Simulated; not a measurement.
```sh
dft run in.yaml --threads 2 --pin off --events-out ev --progress --plain --max-ram 4352MiB
```

```yaml
crystal:
  periodic: [false, false, false]
  atoms:
    - {symbol: O, position_ang: [0.371853, 1.114149, 0.359446]}
    - {symbol: C, position_ang: [-0.708418, 1.842336, 0.139563]}
    - {symbol: C, position_ang: [1.143268, -0.106353, -0.335330]}
    - {symbol: Si, position_ang: [0.059454, -1.468978, -0.223748]}
    - {symbol: H, position_ang: [-1.219006, 1.263593, -0.656900]}
    - {symbol: H, position_ang: [0.985503, 1.510886, 0.998891]}
    - {symbol: H, position_ang: [-1.284716, -1.495240, 0.422943]}
    - {symbol: H, position_ang: [0.502734, -2.737510, -0.834863]}
basis:
  gaussian: {orbitals: def2-TZVPP}
hamiltonian: {xc: r2scan, dispersion: d4}
```

What structure does this define?

It has 8 atoms: 2 carbon, 4 hydrogen, 1 oxygen and 1 silicon (C2H4OSi). The point group is C1. Coordination: 1 O trigonal planar; 2 C bent; 1 Si trigonal planar.

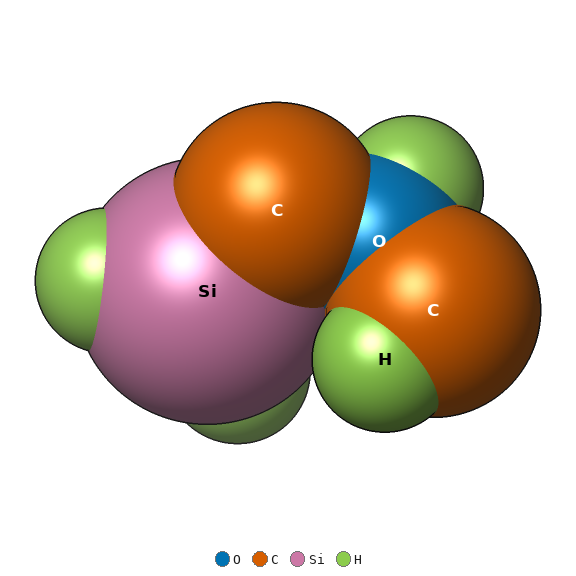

Time and hardware: the r2SCAN-D4/def2-TZVPP run behind this (8 atoms in its input) took 3.1 s of wall time on 2 threads of Arm Neoverse V2. The host was shared with other jobs. The program was a development build.
